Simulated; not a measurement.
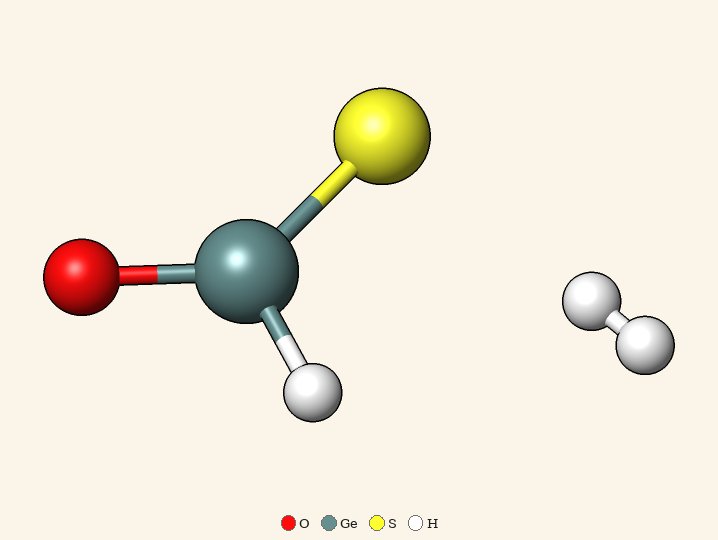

The picture comes from a calculation with the program.

A ball-and-stick model of a molecule.

State: charge −1, singlet.

**What is the molecular formula?**

GeH₃OS⁻, 6 atoms: 1 germanium, 3 hydrogen, 1 oxygen and 1 sulfur. Judged by distances it falls into 2 fragments: GeHOS, H2.

**Count the bonded pairs by element.**

1 Ge–O, 1 Ge–S, 1 H–H, 1 Ge–H. Sticks follow a distance rule.

Run time: the PBE0-D4/def2-TZVPD run behind this (6 atoms in its input) took 79 s on 2 threads of Arm Neoverse V1. The host was shared, so the time is rough. The program was a development build.
